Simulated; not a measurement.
**Run report: TaSi, single-point calculation**

The run: single-point calculation of TaSi (R-3m, 2 atoms in the cell). Method and program: DFT PBE, scalar-relativistic, plane waves, PAW, no spin polarisation.

The structure was built on a prototype by a generator; it need not be a known phase. It belongs to a series of runs on one base structure; here: CuPt (L1_1) type (R-3m, No. 166). Figures and captions count atoms from 1; the log counts them from 0 in places.

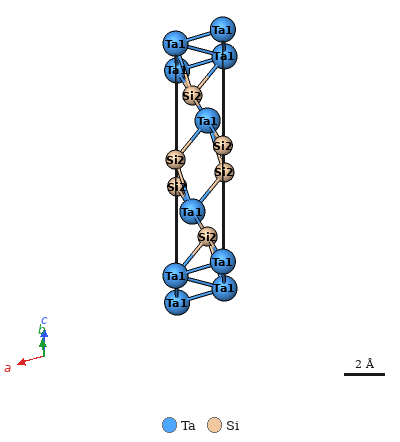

**Figure 1.** The structure (ball-and-stick view of the cell 3 times as large as that of the calculation, set on its symmetry axes, seen at an oblique angle; atoms are numbered from 1 in the order of the input).

### Results in brief

| quantity | value |
| --- | --- |
| outcome | converged |
| space group (tolerance 0.01 Å) | R-3m (166) |
| electrons treated | 17 |
| free energy | −10568.0943 eV |
| Fermi energy | 16.499 eV |
| gap on the k-point mesh | none (metallic) |
| pressure | 7.00 GPa |
| largest force (length of the vector) | under 0.001 eV/Å |
| hardware | 1 thread of Intel Xeon (Granite Rapids), 192 GiB of memory available, shared host |
| wall time | 0.54 s |
| peak memory | 0.33 GiB |

### Remarks

Spin–orbit coupling is left out, which matters for Ta.

### Input
```yaml
crystal:
  lattice:
    - [1.4052708433, 0.8113334997, 4.4760478713]
    - [-1.4052708433, 0.8113334997, 4.4760478713]
    - [0.0, -1.6226669993, 4.4760478713]
  atoms:
    - { symbol: Ta, position: [0.0, 0.0, 0.0] }
    - { symbol: Si, position: [0.5, 0.5, 0.5] }
basis:
  ecutwfc: 420
kpoints:
  mp_grid: { grid: [6, 6, 6] }
hamiltonian:
  xc: pbe
scf:
  occupations: { method: gaussian, width: 0.1 }
  lower_state_search: "off"
output:
  forces: true
  stress: true
  eigenvalues: true
```

Run as:
```bash
dft run input.yaml --threads 1 --pin off --max-ram 2560MiB --backend cpu --events-out ev --progress --plain --runs-dir out
```

### What the program printed
```
basis.fft_grid_basis auto: the FFT boxes are laid along the combinations [[1, 0, -1], [0, 1, -1], [0, 0, 1]] of the cell's own vectors, 2.811, 2.811 and 4.761 Å long. The dense box has 20×20×32 points. Along the cell's own vectors, as sized, it would have 32×32×32, 2.56 times as many. Of the 12 symmetry operations that the crystal satisfies within crystal.symmetry.tolerance (time reversal apart; of a slab, those that keep its plane) the dense box along the cell's own vectors carries 12, and the one as laid loses 8 of those. basis.fft_grid_basis: typed keeps the cell's own vectors: state it where this run's energies or levels are differenced outside the engine with another run's, or held beside a run that keeps those vectors.
Engine: dft, x86_64-unknown-linux-gnu
Pseudopotentials: kind: paw
Pseudopotential: Ta, paw, valence charge 13, recommended cutoff 420 eV (normal), Ta.paw
Pseudopotential: Si, paw, valence charge 4, recommended cutoff 420 eV (normal), Si.paw
Functional definition: PBE
  parameter kappa = 0.804
  parameter beta = 0.06672455060314922
  exchange = pbe_x(kappa = kappa, mu = beta*pi^2/3)
  correlation = pbe_c(beta = beta)
Crystal: 2 atoms, lattice volume = 30.620 Å³
Basis set: ecut = 420 eV, 609 PW (Γ), FFT grids on a1−a3, a2−a3, a3, exchange–correlation on 40×40×64 points (8 copies of the dense FFT grid, shifted against one another)
Bands: 13, of which v1, the nominal top of the filled ones, is band 9 counted from 1 (8 counted from 0)
Symmetry: 12 space group operations
Space group: R-3m (ITA 166), of the structure as read, at distance tolerance 3.1e-5 Å
k-points: 32 of 216
Non-local potential: Ta, projectors of the file, l = 0: 3, l = 1: 2, l = 2: 2, l = 3: 1
Non-local potential: Si, projectors of the file, l = 0: 2, l = 1: 2, l = 2: 2
PAW form: soft (Blöchl's): semilocal exchange-correlation on the pseudo side does not see the compensation charge
PAW one-centre angular grid: Ta, 590 points (default); XC on 64 Gauss nodes
PAW one-centre angular grid: Si, 110 points (default); XC on 64 Gauss nodes
Initial density: superposition of atomic densities (neutral atoms: chi_scale 0, normalization atom), corrected by the library's trained network
Initial wavefunctions: pseudopotential atomic-orbital guess
Functional: x = pbe(κ = 0.804, μ = 0.2195149727645171), c = pbe(β = 0.06672455060314922)
SCF iter   1: F=—  HF=-10568.095634 eV  |F-HF|=—  |Δ(HF+E_count)|=         —  Δρ=4.74e-3  dr2=5.96e-3  ethr=1.77e-3  ⟨swp⟩=5.0  Hψ=2370  notcnv=0
preconditioner: auto → none  [metal: Δε(μ)=0.019 eV  Ē_g=7.855 eV  σ=0.100 eV  W_gap=0.11  n_scr=2 (ndim 8)  ℏωp=20.1 eV  f_vac=0.000  D(μ)=1.47/eV (n_scr^D=16)  sad-step TF]
SCF iter   2: F=—  HF=-10568.094779 eV  |F-HF|=—  |Δ(HF+E_count)|=   8.55e-4  Δρ=2.94e-3  dr2=2.43e-3  ethr=3.51e-5  ⟨swp⟩=1.1  Hψ=675  notcnv=0
SCF iter   3: F=—  HF=-10568.094310 eV  |F-HF|=—  |Δ(HF+E_count)|=   4.70e-4  Δρ=2.72e-4  dr2=1.84e-5  ethr=1.43e-5  ⟨swp⟩=2.6  Hψ=598  notcnv=0
SCF iter   4: F=—  HF=-10568.094294 eV  |F-HF|=—  |Δ(HF+E_count)|=   1.57e-5  Δρ=7.15e-5  dr2=2.02e-6  ethr=1.08e-7  ⟨swp⟩=2.3  Hψ=576  notcnv=0
iter 5 did not close the SCF: its close was put off for the readings that it lacked (scf_convergence_deferred on its scf_iter line)
SCF iter   5: F=-10568.094293 eV  HF=-10568.094294 eV  |F-HF|=1.78e-8  |Δ(HF+E_count)|=   2.81e-7  Δρ=1.49e-5  dr2=4.87e-8  ethr=1.19e-8  ⟨swp⟩=2.3  Hψ=534  notcnv=0
SCF iter   6: F=-10568.094294 eV  HF=-10568.094294 eV  |F-HF|=2.58e-10  |Δ(HF+E_count)|=   8.93e-9  Δρ=3.11e-6  dr2=9.71e-10  ethr=2.86e-10  ⟨swp⟩=3.4  Hψ=1541  notcnv=0
SCF 1 converged in 6 iterations: F = -10568.094294 eV  dr2 = 9.71e-10
  greatest PAW one-centre occupation: 1.000 electrons in one spin orbital (limit 2), on the Ta atom at site 0 (counted from 0), in its partial waves of l = 0
SCF converged after 6 iterations
Free energy (F): -10568.094294 eV
Harris-Foulkes:  -10568.094294 eV  (|F-HF|=2.58e-10)
Internal energy: -10568.086708 eV  (E = F + TS)
E sigma→0 (E₀):  -10568.090501 eV
Entropy (-TS):   -0.007586 eV (-3.793 meV/atom)
Fermi energy:    16.498767 eV
--- Per-component energies (eV) ---
  E_band       = -97.431493
  E_kinetic    = 411.285861
  E_local      = -798.111551  (includes V_loc(G=0)·N_el)
  E_nonlocal   = 40.611224
  E_hartree    = 309.312163
  E_xc         = -275.813201
  E_vxc        = -253.751675  (∫ρ·V_xc dr)
  E_paw        = -8909.774833  (= ΣΔE_a)
  E_vpaw       = -116.090459  (= ΣTr[D̂ρ^β])
  E_aug_tail   = 0.000172  (compensation charges beyond the density's cutoff)
  E_ewald      = -1345.596544
  E_smearing   = -0.007586  (= −TS)
  E_closure    = 0.000000  (closes the sum)
  Σ components = -10568.094294   (vs F -10568.094294, Δ=0.00e0)
--- Forces (eV/Å), atoms counted from 1 ---
  atom   1  Ta     0.00000000     0.00000000     0.00000000
  atom   2  Si     0.00000000     0.00000000     0.00000000
  max |Σ_I F_I| component: 1.18e-30 eV/Å
--- Stress (GPa, compression-positive) ---
       12.019053      -0.000000      -0.000000
       -0.000000      12.019053      -0.000000
       -0.000000      -0.000000      -3.032363
  P = ⅓ Tr σ = 7.0019 GPa (70.019 kbar)
--- Band table (eV; the first three rows and the last of 32) ---
  k-point 0: bands = ["-51.0803", "-17.8251", "-16.9558", "-16.9558", "3.9031", "11.2926", "12.9591", "17.0131", "17.0131", "20.1405", "20.1405", "20.9882", "25.0080"]
  k-point 1: bands = ["-51.0485", "-17.7686", "-17.3221", "-17.0376", "4.6815", "12.0693", "13.0666", "15.9411", "18.1210", "19.0014", "19.2599", "21.3530", "22.4329"]
  k-point 2: bands = ["-50.9844", "-18.0069", "-17.6536", "-17.1968", "6.8337", "11.7762", "13.2818", "14.6681", "17.7456", "17.9948", "21.0664", "21.3081", "22.0489"]
  k-point 31: bands = ["-51.0802", "-17.8411", "-16.9560", "-16.9560", "5.2065", "8.2565", "13.9417", "16.9505", "16.9505", "20.2869", "20.2869", "22.4780", "26.4604"]
```
